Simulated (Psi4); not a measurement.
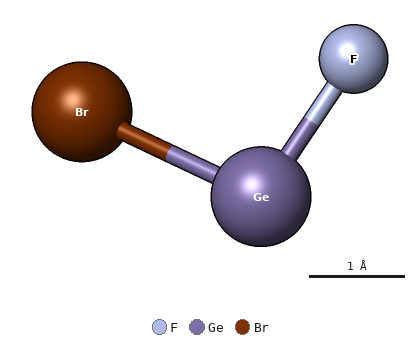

Figure 1. The structure (ball-and-stick view, seen at a tilt). Sticks mark near contacts.

**Property calculation of GeBrF**

- system: GeBrF, SMILES [F][Ge][Br]
- method: PBE0/def2-TZVPP, RKS, dispersion D4 (Psi4 1.11)

The geometry was optimised with PBE0/def2-TZVP.

Input file (calc.dat)
```
memory 3300 MB

molecule system {
  F     -0.782120     1.222270    -0.263780
  Ge    -0.643070    -0.510870    -0.448230
  Br     1.393490    -0.825040     0.662320
  symmetry c1
}

set scf_type df
set dft_radial_points 99
set dft_spherical_points 590

e, wfn = energy("pbe0-d4/def2-TZVPP", return_wfn=True)
oeprop(wfn, "DIPOLE", "MULLIKEN_CHARGES", "LOWDIN_CHARGES", "WIBERG_LOWDIN_INDICES", title="PBE0-D4")
print_variables()
```

Run on 2 threads of Intel Xeon (Granite Rapids), 64 GiB of memory available, shared host.

Run as:
```bash
psi4 -i calc.dat -o calc.out -n 2
```

Output
```
Psi4 1.11 release

   => Loading Basis Set <=

    Name: DEF2-TZVPP
    Role: ORBITAL
    Keyword: BASIS

   => PBE0-D4(BJ,EEQ)ATM: Empirical Dispersion <=

        a1 =       0.400856
        a2 =       5.029288
       alp =      16.000000
        s6 =       1.000000
        s8 =       1.200655
        s9 =       1.000000
        ga =       3.000000
        gc =       2.000000
        wf =       6.000000

         ---------------------------------------------------------
                                   SCF
                              RKS Reference
                        2 Threads,   3147 MiB Core
         ---------------------------------------------------------

  ==> Geometry <==

    Molecular point group: c1
    Full point group: Cs

    Geometry (in Angstrom), charge = 0, multiplicity = 1:

       Center              X                  Y                   Z               Mass
    ------------   -----------------  -----------------  -----------------  -----------------
         F           -1.091560572544     1.700471628478    -0.000000000000    18.998403162730
         GE          -1.061883448680    -0.047741811843    -0.000000000000    73.921177761000
         BR           1.257421101646    -0.364644206656     0.000000000000    78.918337600000

  Running in c1 symmetry.

  Rotational constants: A =      0.40725  B =      0.06612  C =      0.05688 [cm^-1]
  Rotational constants: A =  12208.91484  B =   1982.09743  C =   1705.25247 [MHz]
  Nuclear repulsion =  393.648068362539448

  Charge       = 0
  Multiplicity = 1
  Electrons    = 76
  Nalpha       = 38
  Nbeta        = 38

  ==> Algorithm <==

  SCF Algorithm Type is DF.
  DIIS enabled.
  MOM disabled.
  Fractional occupation disabled.
  Guess Type is SAD.
  Energy threshold   = 1.00e-06
  Density threshold  = 1.00e-06
  Integral threshold = 1.00e-12

  ==> Primary Basis <==

  Basis Set: DEF2-TZVPP
    Blend: DEF2-TZVPP
    Number of shells: 43
    Number of basis functions: 127
    Number of Cartesian functions: 146
    Spherical Harmonics?: true
    Max angular momentum: 3

  ==> DFT Potential <==

   => LibXC <=

    Version 7.1.2

   => Composite Functional: PBE0-D4BJEEQATM <=

    PBE0-d4bjeeqatm Hyb-GGA Exchange-Correlation Functional

    Deriv               =              1
    GGA                 =           TRUE
    Meta                =          FALSE

    Exchange Hybrid     =           TRUE
    MP2 Hybrid          =          FALSE

   => Exchange Functionals <=

    0.7500   Perdew, Burke & Ernzerhof

   => Exact (HF) Exchange <=

    0.2500               HF

   => Correlation Functionals <=

    1.0000   Perdew, Burke & Ernzerhof

   => LibXC Density Thresholds  <==

    XC_HYB_GGA_XC_PBEH:  1.00E-15

   => Molecular Quadrature <=

    Radial Scheme          =       TREUTLER
    Pruning Scheme         =           NONE
    Nuclear Scheme         =       TREUTLER

    Blocking Scheme        =         OCTREE
    BS radius alpha        =              1
    Pruning alpha          =              1
    Radial Points          =             99
    Spherical Points       =            590
    Total Points           =         162919
    Total Blocks           =           1285
    Max Points             =            256
    Max Functions          =            120
    Weights Tolerance      =       1.00E-15

   => Loading Basis Set <=

    Name: (DEF2-TZVPP AUX)
    Role: JKFIT
    Keyword: DF_BASIS_SCF

  ==> Integral Setup <==

  DFHelper Memory: AOs need 0.076 GiB; user supplied 1.878 GiB.
  SCF_SUBTYPE=INCORE selected. In-core MEM_DF algorithm will be used.
  Using in-core AOs.

  ==> MemDFJK: Density-Fitted J/K Matrices <==

    J tasked:                   Yes
    K tasked:                   Yes
    wK tasked:                   No
    Memory [MiB]:              1922
    Algorithm:                 Core
    Schwarz Cutoff:           1E-12
    Mask sparsity (%):       5.1584
    Fitting Condition:        1E-10

   => Auxiliary Basis Set <=

  Basis Set: (DEF2-TZVPP AUX)
    Blend: DEF2-UNIVERSAL-JKFIT
    Number of shells: 145
    Number of basis functions: 609
    Number of Cartesian functions: 835
    Spherical Harmonics?: true
    Max angular momentum: 5

  Cached 100.0% of DFT collocation blocks in 0.427 [GiB].

  Minimum eigenvalue in the overlap matrix is 7.0604511095E-03.
  Reciprocal condition number of the overlap matrix is 1.7211222555E-03.
    Using symmetric orthogonalization.

  ==> Pre-Iterations <==

  SCF Guess: Superposition of Atomic Densities via on-the-fly atomic UHF (no occupation information).

   -------------------------
    Irrep   Nso     Nmo
   -------------------------
     A        127     127
   -------------------------
    Total     127     127
   -------------------------

  ==> Iterations <==

                           Total Energy        Delta E     RMS |[F,P]|

   @DF-RKS iter SAD: -4745.33869783208775   -4.74534e+03   0.00000e+00
   @DF-RKS iter   1: -4748.93506910419183   -3.59637e+00   2.56448e-02 DIIS/ADIIS
   @DF-RKS iter   2: -4747.36089316973539    1.57418e+00   3.96422e-02 DIIS/ADIIS
   @DF-RKS iter   3: -4750.45831976755562   -3.09743e+00   3.14765e-03 DIIS/ADIIS
   @DF-RKS iter   4: -4750.47078977921592   -1.24700e-02   1.51266e-03 DIIS/ADIIS
   @DF-RKS iter   5: -4750.47813319322358   -7.34341e-03   4.52611e-04 DIIS/ADIIS
   @DF-RKS iter   6: -4750.47952570548114   -1.39251e-03   6.70643e-05 DIIS
   @DF-RKS iter   7: -4750.47954475551978   -1.90500e-05   3.44050e-05 DIIS
   @DF-RKS iter   8: -4750.47955538039332   -1.06249e-05   3.97035e-06 DIIS
   @DF-RKS iter   9: -4750.47955550598454   -1.25591e-07   8.80048e-07 DIIS
  Energy and wave function converged.

  ==> Post-Iterations <==

   Electrons on quadrature grid:
      Ntotal   =   76.0000003496 ; deviation = 3.496e-07

    Orbital Energies [Eh]
    ---------------------

    Doubly Occupied:

       1A   -483.258251     2A   -399.164655     3A    -62.658745
       4A    -56.430892     5A    -56.429860     6A    -56.429211
       7A    -49.977917     8A    -44.460162     9A    -44.458362
      10A    -44.457395    11A    -24.753688    12A     -8.777817
      13A     -6.584374    14A     -6.580877    15A     -6.578855
      16A     -6.345804    17A     -4.503825    18A     -4.498622
      19A     -4.495497    20A     -2.671007    21A     -2.670195
      22A     -2.668576    23A     -2.665684    24A     -2.665515
      25A     -1.307069    26A     -1.297080    27A     -1.296496
      28A     -1.294429    29A     -1.290134    30A     -1.181143
      31A     -0.793408    32A     -0.556083    33A     -0.444699
      34A     -0.440259    35A     -0.422639    36A     -0.327499
      37A     -0.321282    38A     -0.300754

    Virtual:

      39A     -0.107781    40A     -0.013888    41A      0.004565
      42A      0.163465    43A      0.180265    44A      0.183352
      45A      0.208874    46A      0.212338    47A      0.233015
      48A      0.253585    49A      0.258010    50A      0.275462
      51A      0.317744    52A      0.325891    53A      0.340687
      54A      0.356158    55A      0.406385    56A      0.460182
      57A      0.478527    58A      0.516221    59A      0.614130
      60A      0.667753    61A      0.697012    62A      0.843266
      63A      0.851152    64A      0.858129    65A      0.865458
      66A      0.942986    67A      0.972130    68A      0.989250
      69A      1.002097    70A      1.061813    71A      1.093191
      72A      1.114792    73A      1.115719    74A      1.148356
      75A      1.281003    76A      1.357278    77A      1.361706
      78A      1.405596    79A      1.445733    80A      1.531426
      81A      1.533391    82A      1.540869    83A      1.565711
      84A      1.574312    85A      1.612270    86A      1.618891
      87A      1.665675    88A      1.800009    89A      1.817800
      90A      1.958769    91A      2.033861    92A      2.070625
      93A      2.332345    94A      2.365421    95A      2.411194
      96A      2.617538    97A      2.642222    98A      2.648104
      99A      2.716055   100A      2.760915   101A      3.291249
     102A      3.344550   103A      3.461212   104A      3.703743
     105A      3.894220   106A      3.978205   107A      4.014517
     108A      4.021967   109A      4.089291   110A      4.103161
     111A      4.119099   112A      4.661802   113A      5.380847
     114A      6.894050   115A      6.894615   116A      6.894817
     117A      6.898029   118A      6.926896   119A      6.937243
     120A      6.971979   121A      7.472443   122A      8.311862
     123A      8.320489   124A      8.523625   125A      8.543024
     126A      8.872739   127A     56.961621

    Final Occupation by Irrep:
              A
    DOCC [    38 ]
    NA   [    38 ]
    NB   [    38 ]

  @DF-RKS Final Energy: -4750.47955550598454

   => Energetics <=

    Nuclear Repulsion Energy =            393.6480683625394477
    One-Electron Energy =               -7402.2538102661419543
    Two-Electron Energy =                2394.0935879383323481
    DFT Exchange-Correlation Energy =    -135.9652186248630414
    Empirical Dispersion Energy =          -0.0021829158510779
    VV10 Nonlocal Energy =                  0.0000000000000000
    Total Energy =                      -4750.4795555059845356

Computation Completed

Properties will be evaluated at   0.000000,   0.000000,   0.000000 [a0]

Properties computed using the SCF density matrix

 Multipole Moments:

 ------------------------------------------------------------------------------------
     Multipole            Electronic (a.u.)      Nuclear  (a.u.)        Total (a.u.)
 ------------------------------------------------------------------------------------

 L = 1.  Multiply by 2.5417464519 to convert [e a0] to [Debye]
 Dipole X            :         -1.0201993            0.3881933           -0.6320060
 Dipole Y            :         -2.5010035            1.9161057           -0.5848978
 Dipole Z            :          0.0000000            0.0000000            0.0000000
 Magnitude           :                                                    0.8611255

 ------------------------------------------------------------------------------------

	total time  =          4 seconds =       0.07 minutes

Properties will be evaluated at   0.000000,   0.000000,   0.000000 [a0]

Properties computed using the PBE0-D4 density matrix

 Multipole Moments:

 ------------------------------------------------------------------------------------
     Multipole            Electronic (a.u.)      Nuclear  (a.u.)        Total (a.u.)
 ------------------------------------------------------------------------------------

 L = 1.  Multiply by 2.5417464519 to convert [e a0] to [Debye]
 Dipole X            :         -1.0201993            0.3881933           -0.6320060
 Dipole Y            :         -2.5010035            1.9161057           -0.5848978
 Dipole Z            :          0.0000000            0.0000000            0.0000000
 Magnitude           :                                                    0.8611255

 ------------------------------------------------------------------------------------
  Mulliken Charges: (a.u.)
   Center  Symbol    Alpha    Beta     Spin     Total
       1     F     4.67899  4.67899  0.00000 -0.35799
       2    GE    15.66642 15.66642  0.00000  0.66717
       3    BR    17.65459 17.65459  0.00000 -0.30918

   Total alpha = 38.00000, Total beta = 38.00000, Total charge =  0.00000

  Lowdin Charges: (a.u.)
   Center  Symbol    Alpha    Beta     Spin     Total
       1     F     4.58912  4.58912  0.00000 -0.17824
       2    GE    15.91855 15.91855  0.00000  0.16291
       3    BR    17.49233 17.49233  0.00000  0.01534

  Total alpha = 38.00000, Total beta = 38.00000, Total charge = -0.00000

  Wiberg Bond Indices using Orthogonal Lowdin Orbitals:

  Irrep: 1 Size: 3 x 3

                 1                   2                   3

    1     0.00000000000000     1.60579706199003     0.07381409008160
    2     1.60579706199003     0.00000000000000     1.85222619287757
    3     0.07381409008160     1.85222619287757     0.00000000000000

  Atomic Valences:

 #  #
 Irrep: 1
      1:    1.679611152071634
      2:    3.458023254867601
      3:    1.926040282959176

  Variable Map:
  ----------------------------------------------------------------------------
  "CURRENT ENERGY"                                  =>   -4750.479555505985
  "CURRENT REFERENCE ENERGY"                        =>   -4750.479555505985
  "DD SOLVATION ENERGY"                             =>       0.000000000000
  "DFT FUNCTIONAL TOTAL ENERGY"                     =>   -4750.477372590133
  "DFT TOTAL ENERGY"                                =>   -4750.479555505985
  "DFT VV10 ENERGY"                                 =>       0.000000000000
  "DFT XC ENERGY"                                   =>    -135.965218624863
  "DISPERSION CORRECTION ENERGY"                    =>      -0.002182915851
  "GRID ELECTRONS ALPHA"                            =>      38.000000174819
  "GRID ELECTRONS BETA"                             =>      38.000000174819
  "GRID ELECTRONS TOTAL"                            =>      76.000000349638
  "NUCLEAR REPULSION ENERGY"                        =>     393.648068362539
  "ONE-ELECTRON ENERGY"                             =>   -7402.253810266142
  "PBE0-D4(BJ,EEQ)ATM DISPERSION CORRECTION ENERGY" =>      -0.002182915851
  "PCM POLARIZATION ENERGY"                         =>       0.000000000000
  "PE ENERGY"                                       =>       0.000000000000
  "SCF ITERATION ENERGY"                            =>   -4750.479555505985
  "SCF ITERATIONS"                                  =>       9.000000000000
  "SCF TOTAL ENERGY"                                =>   -4750.479555505985
  "TWO-ELECTRON ENERGY"                             =>    2394.093587938332
  "XC GRID RADIAL POINTS"                           =>      99.000000000000
  "XC GRID SPHERICAL POINTS"                        =>     590.000000000000
  "XC GRID TOTAL POINTS"                            =>  162919.000000000000

  Array Variable Map:
  ----------------------------------------------------------------------------
  "CURRENT DIPOLE"                                  =>      -0.632006035569 ... 0.000000000021 1 by 3
  "PBE0-D4 DIPOLE"                                  =>      -0.632006035569 ... 0.000000000021 1 by 3
  "SCF DIPOLE"                                      =>      -0.632006035569 ... 0.000000000021 1 by 3
  "SCF TOTAL ENERGIES"                              =>   -4745.338697832088 ... -4750.479555505985 1 by 10

    Psi4 run time: 0:00:04.34
```

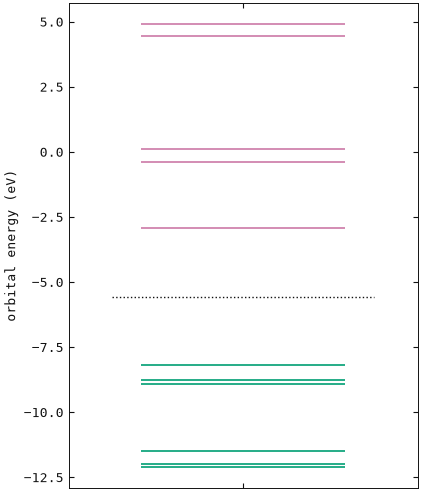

Figure 2. Orbital energies near the frontier; the dotted line parts filled from empty levels, and levels within 0.02 eV of each other stand side by side. Highest filled −8.18 eV, lowest empty −2.93 eV, 5.25 eV apart.

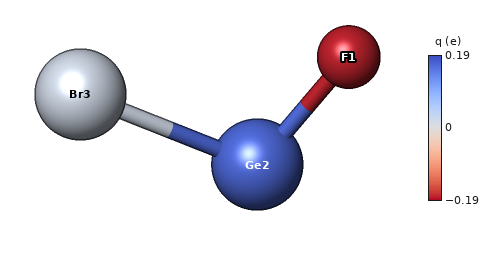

Figure 3. Löwdin charges, as the colour of each atom (ball-and-stick view, seen at a tilt; atoms are numbered from 1 in the order of the input). By element: F −0.18, Ge +0.16 and Br +0.02 e.

Summary

```csv
quantity,value
outcome,converged
total energy,−4750.479556 hartree
dispersion energy,−0.002183 hartree
basis functions,127
HOMO,−8.18 eV
LUMO,−2.93 eV
dipole moment,2.19 D
wall time,5.4 s (CPU time 12 s)
peak memory,0.79 GiB
```
